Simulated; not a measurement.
Geometry relaxation of AlH$_{2}$Cl$_{2}$

- system: AlH$_{2}$Cl$_{2}$, multiplicity 2
- method: UKS PBE-D4/def2-SVP

The input holds or restrains some coordinates. It belongs to a series of runs on one base structure; here: pulled along the bonds that form and break, towards end B. Figures and captions count atoms from 1; the log counts them from 0 in places.

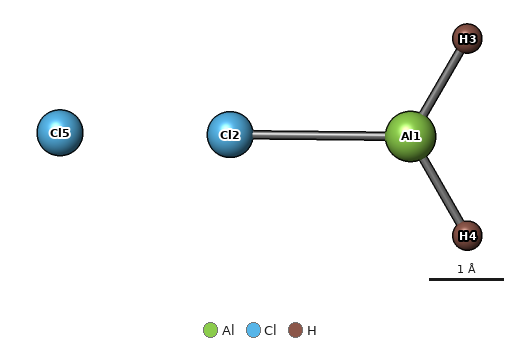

**Figure 1.** The structure as given in the input (ball-and-stick view, seen on its broad side; atoms are numbered from 1 in the order of the input). Sticks mark near contacts.

**Input file**
```yaml
crystal:
  periodic: [false, false, false]
  atoms:
    - { symbol: Al, position_ang: [0.0, 0.0, 0.0] }
    - { symbol: Cl, position_ang: [0.0, 0.0, 2.48] }
    - { symbol: H, position_ang: [1.351, 0.0, -0.78] }
    - { symbol: H, position_ang: [-1.351, 0.0, -0.78] }
    - { symbol: Cl, position_ang: [0.0, 0.0, 4.82] }
magnetization:
  spin_polarized: true
  initial_magnetization: 1
basis:
  gaussian: { orbitals: def2-SVP }
hamiltonian:
  xc: pbe
  dispersion: d4
relax:
  f_tol: 0.15
  max_steps: 25
  restrain:
    - { distance: [1, 4], at: 2.04, k: 30.0 }
    - { distance: [0, 1], at: 3.43, k: 30.0 }
output:
  orbitals: {}
```

Hardware: 1 thread of Arm Neoverse V2, 24 GiB of memory available, shared host.

Run as:
```bash
dft run input.yaml --threads 1 --pin off --max-ram 2048MiB --backend cpu --events-out ev --progress --plain --runs-dir out
```

**What the program printed**
```
The last accepted step is kept in [file] (removed where the run ends without a failure and the disk answers)
Engine: dft, aarch64-unknown-linux-gnu
Functional definition: PBE
  parameter kappa = 0.804
  parameter beta = 0.06672455060314922
  exchange = pbe_x(kappa = kappa, mu = beta*pi^2/3)
  correlation = pbe_c(beta = beta)
699 factors; their error is unknown
mean field evaluation 1: about -31648.1442 eV, gradient 1.3e1 eV
mean field evaluation 2: about -31646.7270 eV, gradient 1.9e1 eV
mean field evaluation 4: about -31649.4348 eV, gradient 9.3e-1 eV
mean field evaluation 8: about -31649.4403 eV, gradient 4.4e-2 eV
mean field evaluation 16: about -31649.3979 eV, gradient 2.5e-5 eV
mean field evaluation 32: about -31648.4031 eV, gradient 7.3e-4 eV
mean field -31649.39786721 eV, -1163.0939188877 hartree, gradient 2.5e-5 eV, S^2 0.752169; 7 other end points of the search recorded, 0 dependent functions left out
the calculation of the forces begins
reference -31649.39790521 eV, -1163.0939202842 hartree; 25, 24 occupied and 39, 40 virtual orbitals, 699 factors
relax step   1: F+E_penalty+E_count = -31649.48526630 eV  Δ(F+E_penalty+E_count) = +0.000e0 eV  max|allowed force component| = 3.282e0 eV/Å  E_restraint = 14.88750000 eV  max|allowed force component, restraints' pulls added| = 3.422e1 eV/Å  Δτ_max = 0.0000 Å  (160 SCF iters, accepted)
  distance Cl 1 - Cl 4 = 2.3400 Å
  distance Al 0 - Cl 1 = 2.4800 Å
these checks for a lower state are left out or cut short: starts, cluster_reference, orbital_swaps, neighbouring_geometries, increment
699 factors; their error is unknown
mean field -31648.39951126 eV, -1163.0572299830 hartree, gradient 2.3e-5 eV, S^2 0.753360; 0 other end points of the search recorded, 0 dependent functions left out
the calculation of the forces begins
reference -31648.39955078 eV, -1163.0572314356 hartree; 25, 24 occupied and 39, 40 virtual orbitals, 699 factors
relax step   2: F+E_penalty+E_count = -31648.49017184 eV  Δ(F+E_penalty+E_count) = +9.951e-1 eV  max|allowed force component| = 3.246e0 eV/Å  E_restraint = 5.20038760 eV  max|allowed force component, restraints' pulls added| = 1.738e1 eV/Å  Δτ_max = 0.1949 Å  (34 SCF iters, accepted)
  distance Cl 1 - Cl 4 = 2.1489 Å
  distance Al 0 - Cl 1 = 2.8514 Å
these checks for a lower state are left out or cut short: starts, cluster_reference, orbital_swaps, neighbouring_geometries, increment
699 factors; their error is unknown
mean field evaluation 64: about -31647.7833 eV, gradient 6.8e-3 eV
mean field -31647.74257447 eV, -1163.0330880015 hartree, gradient 1.5e-5 eV, S^2 0.752055; 0 other end points of the search recorded, 0 dependent functions left out
the calculation of the forces begins
reference -31647.74261454 eV, -1163.0330894740 hartree; 25, 24 occupied and 39, 40 virtual orbitals, 699 factors
relax step   3: F+E_penalty+E_count = -31647.83158091 eV  Δ(F+E_penalty+E_count) = +6.586e-1 eV  max|allowed force component| = 3.071e0 eV/Å  E_restraint = 0.55461422 eV  max|allowed force component, restraints' pulls added| = 3.476e0 eV/Å  Δτ_max = 0.1950 Å  (36 SCF iters, accepted)
  distance Cl 1 - Cl 4 = 2.0468 Å
  distance Al 0 - Cl 1 = 3.2378 Å
these checks for a lower state are left out or cut short: starts, cluster_reference, orbital_swaps, neighbouring_geometries, increment
699 factors; their error is unknown
mean field -31647.90397113 eV, -1163.0390192193 hartree, gradient 1.4e-5 eV, S^2 0.751875; 0 other end points of the search recorded, 0 dependent functions left out
the calculation of the forces begins
reference -31647.90401144 eV, -1163.0390207008 hartree; 25, 24 occupied and 39, 40 virtual orbitals, 699 factors
relax step   4: F+E_penalty+E_count = -31647.98877797 eV  Δ(F+E_penalty+E_count) = -1.572e-1 eV  max|allowed force component| = 1.907e0 eV/Å  E_restraint = 0.05158060 eV  max|allowed force component, restraints' pulls added| = 4.711e-1 eV/Å  Δτ_max = 0.1933 Å  (32 SCF iters, accepted)
  distance Cl 1 - Cl 4 = 2.0918 Å
  distance Al 0 - Cl 1 = 3.4026 Å
these checks for a lower state are left out or cut short: starts, cluster_reference, orbital_swaps, neighbouring_geometries, increment
699 factors; their error is unknown
mean field -31647.92028121 eV, -1163.0396186037 hartree, gradient 2.7e-5 eV, S^2 0.751820; 0 other end points of the search recorded, 0 dependent functions left out
the calculation of the forces begins
reference -31647.92032166 eV, -1163.0396200902 hartree; 25, 24 occupied and 39, 40 virtual orbitals, 699 factors
relax step   5: F+E_penalty+E_count = -31648.00457375 eV  Δ(F+E_penalty+E_count) = -1.580e-2 eV  max|allowed force component| = 1.720e0 eV/Å  E_restraint = 0.03610552 eV  max|allowed force component, restraints' pulls added| = 2.428e-1 eV/Å  Δτ_max = 0.0995 Å  (31 SCF iters, accepted)
  distance Cl 1 - Cl 4 = 2.0856 Å
  distance Al 0 - Cl 1 = 3.4119 Å
these checks for a lower state are left out or cut short: starts, cluster_reference, orbital_swaps, neighbouring_geometries, increment
699 factors; their error is unknown
mean field -31647.91645870 eV, -1163.0394781290 hartree, gradient 1.6e-5 eV, S^2 0.751797; 0 other end points of the search recorded, 0 dependent functions left out
the calculation of the forces begins
reference -31647.91649916 eV, -1163.0394796159 hartree; 25, 24 occupied and 39, 40 virtual orbitals, 699 factors
relax step   6: F+E_penalty+E_count = -31648.00087340 eV  Δ(F+E_penalty+E_count) = +3.700e-3 eV  max|allowed force component| = 1.825e0 eV/Å  E_restraint = 0.03017787 eV  max|allowed force component, restraints' pulls added| = 2.853e-2 eV/Å  Δτ_max = 0.0268 Å  (31 SCF iters, accepted)
  distance Cl 1 - Cl 4 = 2.0804 Å
  distance Al 0 - Cl 1 = 3.4105 Å
699 factors; their error is unknown
mean field evaluation 96: about -31647.9165 eV, gradient 1.5e-5 eV
mean field evaluation 128: about -31645.8078 eV, gradient 3.3e0 eV
```

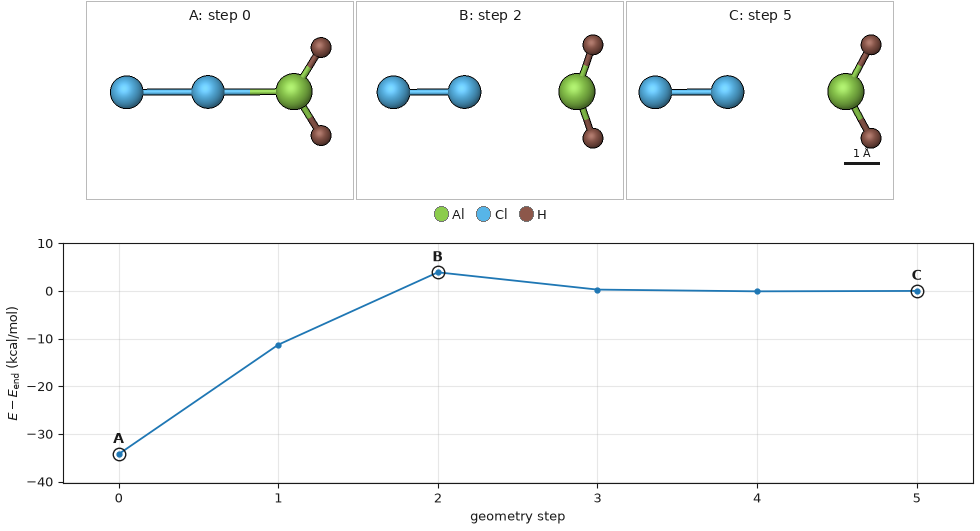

**Figure 2.** Frames of the restrained relaxation (ball-and-stick view, seen at a tilt) above the curves, on which the letters mark them (the first geometry is step 0 here and step 1 in the log).

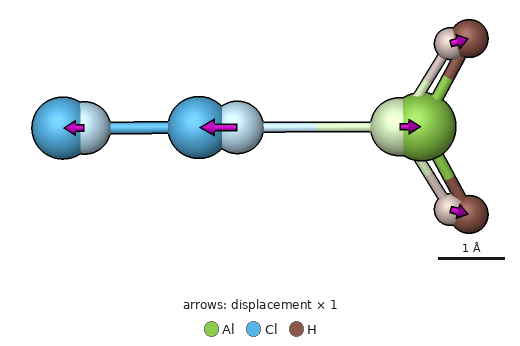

**Figure 3.** Start (faint) and end (solid) with the displacements as pink arrows, at true length (ball-and-stick view, seen at a tilt). The two geometries are laid on each other by the best rigid fit. The largest move after the best rigid fit is that of Cl2, 0.59 Å. Largest moves by element: Cl 0.59 Å, Al 0.34 Å, H 0.30 Å. Among the contacts that change: Al1–Cl2 2.480 → 3.411 Å, Cl2–Cl5 2.340 → 2.080 Å, Al1–H3 1.560 → 1.606 Å. Bonds break: Al1–Cl2 (2.48 → 3.41 Å). Among the angles that change: H3–Al1–H4 120.0° → 126.3°. After 5 geometry steps the energy has risen by 34.2 kcal/mol. Largest force component: 3.3 eV/Å at the start, 1.8 eV/Å at the end. (Atoms are counted from 1 in the order of the input.)

```
mean field -31647.91645870 eV, -1163.0394781290 hartree, gradient 1.5e-5 eV, S^2 0.751797; 7 other end points of the search recorded, 0 dependent functions left out
the calculation of the forces begins
reference -31647.91649916 eV, -1163.0394796159 hartree; 25, 24 occupied and 39, 40 virtual orbitals, 699 factors
Total energy: -31648.00091386 eV, -1163.0425817988 hartree
Atom 0 at     0.000000     0.000000    -0.342207 Å, force     0.000000     0.000000     0.600581 eV/Å
Atom 1 at    -0.000000    -0.000000     3.068325 Å, force    -0.000000     0.000000    -1.824834 eV/Å
Atom 2 at     1.432842    -0.000000    -1.067426 Å, force    -0.022654    -0.000000    -0.002257 eV/Å
Atom 3 at    -1.432842    -0.000000    -1.067426 Å, force     0.022654    -0.000000    -0.002257 eV/Å
Atom 4 at    -0.000000     0.000000     5.148733 Å, force     0.000000    -0.000000     1.228767 eV/Å
Dipole moment:    -0.000000    -0.000000    -0.729408 e Å
```

**Trajectory as extended XYZ (Å, eV, eV/Å), 6 frames, from step=1 to step=6**
```
5
Properties=species:S:1:pos:R:3:forces:R:3 step=1 energy=-31649.48527
Al    0.0000    0.0000    0.0000    0.0000   0.0000   1.8362
Cl    0.0000    0.0000    2.4800    0.0000   0.0000  -3.2816
H     1.3510    0.0000   -0.7800    0.5300   0.0000   0.0644
H    -1.3510    0.0000   -0.7800   -0.5300   0.0000   0.0644
Cl    0.0000    0.0000    4.8200    0.0000   0.0000   1.3167
5
Properties=species:S:1:pos:R:3:forces:R:3 step=2 energy=-31648.49017
Al    0.0000    0.0000   -0.1765    0.0000   0.0000   2.4716
Cl    0.0000    0.0000    2.6749    0.0000   0.0000  -3.2462
H     1.3722    0.0000   -0.7910    1.2664   0.0000  -0.5814
H    -1.3722    0.0000   -0.7910   -1.2664   0.0000  -0.5814
Cl    0.0000    0.0000    4.8237    0.0000   0.0000   1.9374
5
Properties=species:S:1:pos:R:3:forces:R:3 step=3 energy=-31647.83158
Al    0.0000    0.0000   -0.3715    0.0000   0.0000   2.2887
Cl    0.0000    0.0000    2.8663    0.0000   0.0000  -3.0708
H     1.4320    0.0000   -0.8339    1.2031   0.0000  -0.7864
H    -1.4320    0.0000   -0.8339   -1.2031   0.0000  -0.7864
Cl    0.0000    0.0000    4.9131    0.0000   0.0000   2.3549
5
Properties=species:S:1:pos:R:3:forces:R:3 step=4 energy=-31647.98878
Al    0.0000    0.0000   -0.3880    0.0000   0.0000   1.2317
Cl    0.0000    0.0000    3.0146    0.0000   0.0000  -1.9069
H     1.4529    0.0000   -0.9965    0.2331   0.0000  -0.2918
H    -1.4529    0.0000   -0.9965   -0.2331   0.0000  -0.2918
Cl    0.0000    0.0000    5.1064    0.0000   0.0000   1.2588
5
Properties=species:S:1:pos:R:3:forces:R:3 step=5 energy=-31648.00457
Al    0.0000    0.0000   -0.3301    0.0000   0.0000   0.4692
Cl    0.0000    0.0000    3.0818    0.0000   0.0000  -1.7197
H     1.4178    0.0000   -1.0896   -0.0083   0.0000   0.0629
H    -1.4178    0.0000   -1.0896    0.0083   0.0000   0.0629
Cl    0.0000    0.0000    5.1674    0.0000   0.0000   1.1247
5
Properties=species:S:1:pos:R:3:forces:R:3 step=6 energy=-31648.00087
Al    0.0000    0.0000   -0.3422    0.0000   0.0000   0.6006
Cl    0.0000    0.0000    3.0683    0.0000   0.0000  -1.8248
H     1.4328    0.0000   -1.0674   -0.0227   0.0000  -0.0023
H    -1.4328    0.0000   -1.0674    0.0227   0.0000  -0.0023
Cl    0.0000    0.0000    5.1487    0.0000   0.0000   1.2288
```

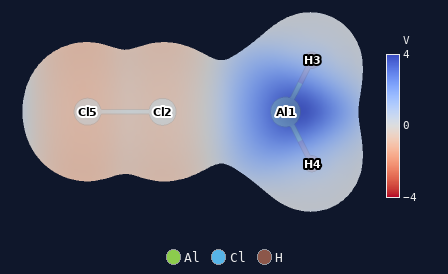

**Figure 4.** The electrostatic potential painted on the density surface at 0.002 e/bohr³, seen face on; the colour scale runs from red (negative) to blue (positive).

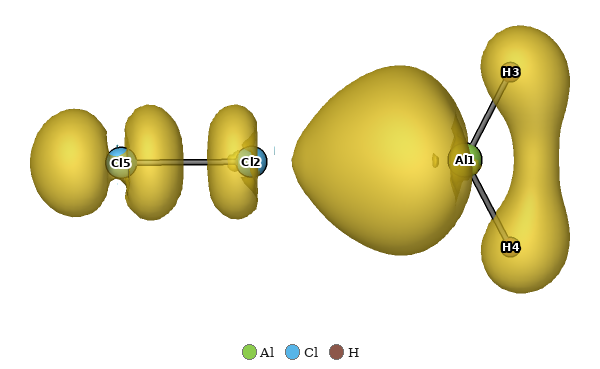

**Figure 5.** Isosurfaces of the spin density at +0.01 (yellow) and −0.01 e/Å³ (cyan), seen at a tilt. The unpaired spin (1 electron) lies mostly on Al1 (about 0.6), Cl5 (about 0.2) and Cl2 (about 0.1), in electrons by Hirshfeld's partition.

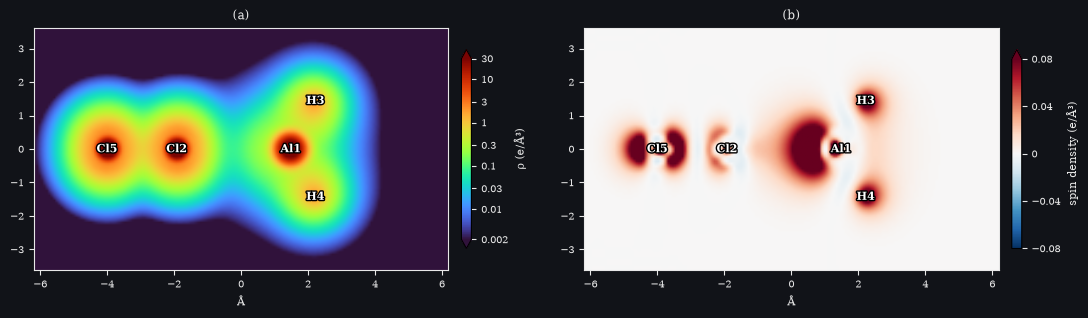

**Figure 6.** (a) electron density; (b) spin density (α minus β) on the molecular plane. The section cuts through Al, Cl and H sites. Al1···Cl2 (3.41 Å): ρ is about 0.08 e/Å³ halfway; a non-bonded, intermolecular contact. Cl–Cl (2.08 Å): ρ is about 0.8 e/Å³ halfway. The unpaired spin (1 electron) lies mostly on Al1 (about 0.6), Cl5 (about 0.2) and Cl2 (about 0.1), in electrons by Hirshfeld's partition.

**Summary**

| quantity | value |
| --- | --- |
| outcome | converged under the restraints of the input |
| total energy | −31648.0009 eV |
| mean-field energy | −31647.9165 eV |
| ⟨S²⟩ | 0.752 |
| largest force (length of the vector) at the end, held atoms and coordinates included | 1.825 eV/Å |
| wall time | 27 s |
| peak memory | 0.14 GiB |
